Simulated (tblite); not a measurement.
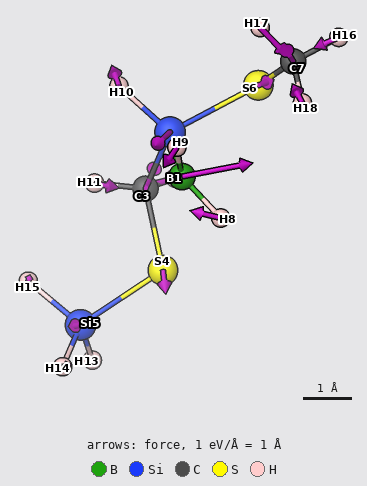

Starting geometry of C₂H₁₁BS₂Si₂ with the computed forces as purple arrows. The picture is a ball-and-stick view, seen from a free direction.

These are results of tblite, GFN2-xTB geometry optimisation, gas phase, not measurements. 

Is this structure relaxed? If not, where do the atoms go?

Answer. It isn't relaxed: the largest force vector, on the B atom, is 1.61 eV/Å. The final displacements have little in common with the starting forces (cosine between the two patterns 0.10). Over 236 geometry steps the energy falls by 0.646 eV. The largest move after the best rigid fit is that of an S atom, 1.91 Å. Largest moves by element: S 1.91 Å, H 1.61 Å, B 0.97 Å, Si 0.68 Å, C 0.67 Å. Near-neighbour distances that change, for instance: S–Si 2.150 → 2.193 Å, C–H 1.124 → 1.088 Å, B–H 1.197 → 1.170 Å, C–Si 1.880 → 1.905 Å. Bond angles that change, for instance: B–Si–H 108.0° → 125.3°, C–Si–S 112.4° → 104.0°, Si–S–C 107.4° → 99.1°. Among other motions, groups turn about C–Si by about 70°, C–S by about 55°, S–Si by about 45°. Cost: 4.3 s on 1 thread of Arm Neoverse N1, with other jobs on the host.
